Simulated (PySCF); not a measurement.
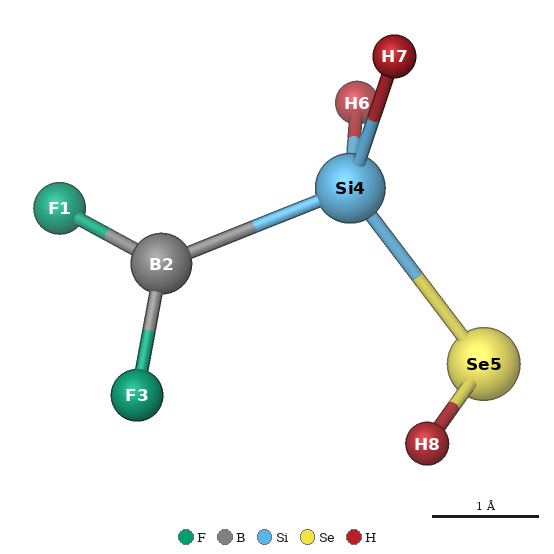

Orthographic view. Atoms fade into the background with distance from the viewer. Geometry: a frame of a GFN2-xTB molecular-dynamics simulation, not a minimum.

Write a Z-matrix (Å, degrees) in the order of the atom numbers, with these reference atoms: 2 to 1; 3 to 2, 1; 4 to 2, 3, 1; 5 to 4, 2, 3; 6 to 4, 2, 3; 7 to 4, 6, 5; 8 to 5, 4, 6.

```
F  
B    1   1.316
F    2   1.297   1   111.1
Si   2   1.948   3   122.8   1  -147.7
Se   4   2.234   2   106.8   3    27.9
H    4   1.468   2   109.9   3   131.0
H    4   1.686   6    95.3   5   130.0
H    5   1.420   4    85.7   6  -163.1
```

The PBE0/pcSseg-1 NMR shielding run behind this (8 atoms in its input) took 19 s on one thread (processor not recorded).
